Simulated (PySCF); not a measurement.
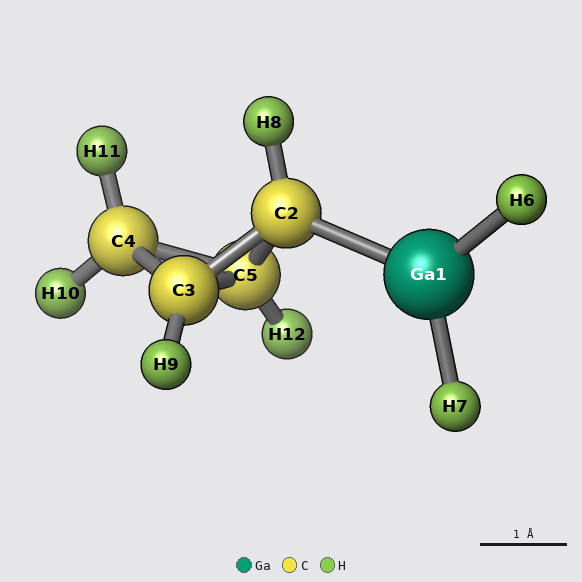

The atoms are numbered. The computed structure is the end point of a GFN2-xTB optimisation. No frequency run is at hand to confirm it as a minimum.

How are the neighbours of atom 1 arranged?

Ga1 has 3 neighbours (C2 at 2.01, H6 at 1.58, H7 at 1.58 Å); the arrangement is trigonal planar.

What is the dihedral angle C3–C2–C5–C4?

50° in size, that is gauche.

Timing: the TDDFT CAM-B3LYP/def2-SVPD run behind this (12 atoms in its input) took 22 s of wall time on one thread of Intel Xeon Platinum 8488C, with a peak memory of 0.82 GiB. The host was shared with other jobs.
